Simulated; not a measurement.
System: SiP5.

The calculation's input:

```
crystal:
  lattice:
    - [3.4790718674, 0.0, 0.0]
    - [0.0, 3.4590925093, 0.0]
    - [-0.0801581386, 0.0, 7.3748038572]
  atoms:
    - { symbol: Si, position: [0.0, 0.0, 0.0] }
    - { symbol: P, position: [0.5140442576, 0.5, 0.6662153213] }
    - { symbol: P, position: [0.9876223079, 0.0, 0.6724752169] }
    - { symbol: P, position: [0.4859557424, 0.5, 0.3337846787] }
    - { symbol: P, position: [0.0123776921, 0.0, 0.3275247831] }
    - { symbol: P, position: [0.5, 0.5, 0.0] }
basis:
  ecutwfc: 420
kpoints:
  mp_grid: { grid: [10, 10, 4] }
hamiltonian:
  xc: pbe
scf:
  occupations: { method: gaussian, width: 0.1 }
output:
  forces: true
  stress: true
  eigenvalues: true
  write_density: true
  write_potential: true
  elf: true
  volumetric_format: npy
relax:
  adjacent_minimum: "off"
  f_tol: 0.01
  max_steps: 80
  cell: { stress_tol: 0.05 }
```

Launched as:

```sh
dft run input.yaml --threads 1 --pin off --max-ram 2560MiB --backend cpu --events-out ev --progress --plain --runs-dir out
```

Below, planes, directions and counts refer to the conventional cell (a = 3.54 Å, b = 3.46 Å, c = 7.50 Å, α = 90.00°, β = 91.79°, γ = 90.00°).

The fields are those of the relaxed geometry.

Space group P2/m; a cell that goes back to a database of computed crystals (as listed there, or changed since), not necessarily the ambient phase; a generated structure, not necessarily the stable one; computed without spin polarisation.

All numbers below come from DFT PBE, scalar-relativistic, plane waves, PAW.

What can the converged valence pseudo-density and electron localisation function tell about the bonding?

Answer. P–P (2.30 Å): ρ is about 0.68 e/Å³ halfway; the ELF peaks at about 0.90 between the atoms.
Si–P (2.45 Å): the density is about 0.5 e/Å³ at the midpoint; the ELF peaks at about 0.90 between the atoms.
P–P (2.47 Å): the density is about 0.5 e/Å³ at the midpoint; the ELF peaks at about 0.85 between the atoms.
P–P (2.52 Å): ρ is about 0.44 e/Å³ halfway; the ELF peaks at about 0.85 between the atoms.

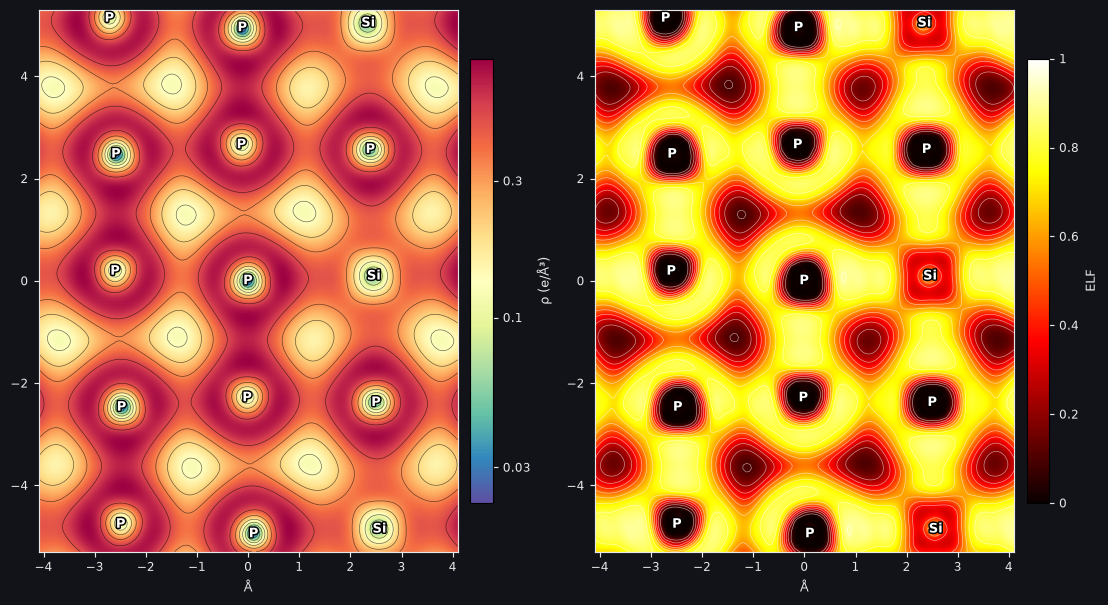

Computed valence pseudo-density and electron localisation function on the (110) plane of the conventional cell, in this order. 

The density is the valence pseudo-density of a PAW calculation; it isn't the true density close to the nuclei.

Time and hardware: the PBE cell relaxation behind this (6 atoms in its input) took 4.8 min of wall time on one thread of Intel Xeon at 2.5 GHz (Skylake/Cascade Lake), with a peak memory of 0.52 GiB. The host was shared with other jobs. The program was a development build.
